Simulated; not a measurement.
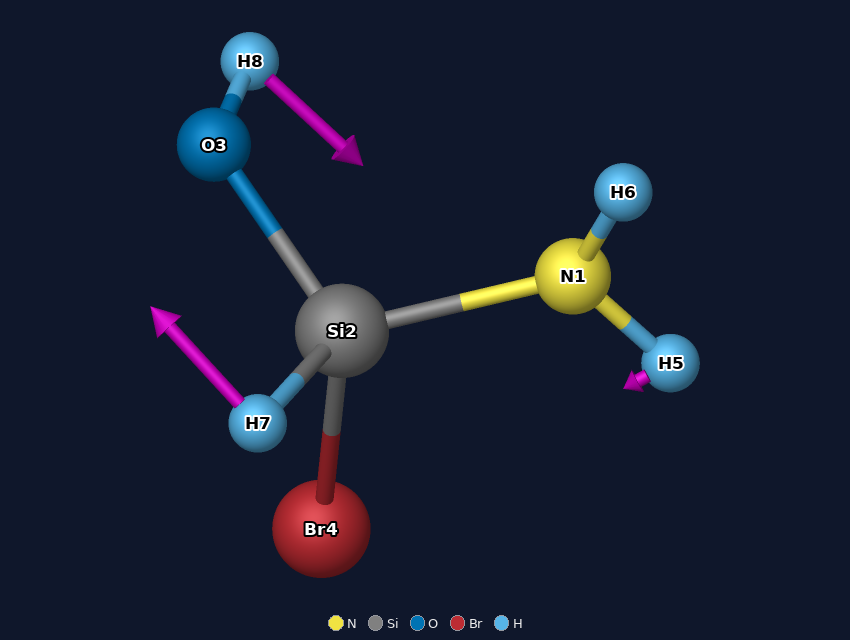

The arrows show one normal mode. Harmonic vibrations computed with RKS PBE0-D4/def2-TZVP at a stationary point of the same level.

Q: What kind of motion is it?

A: Mostly angle bending.

Q: Estimate its harmonic wavenumber.

A: 916 cm⁻¹; it is mode 12 of 18 counted from the lowest.

Run time: the PBE0-D4/def2-TZVP vibrational analysis behind this (8 atoms in its input) took 53 s (wall time) on 4 threads of Intel Xeon Platinum 8581C. The host was shared, so the time is rough. The program was a development build.
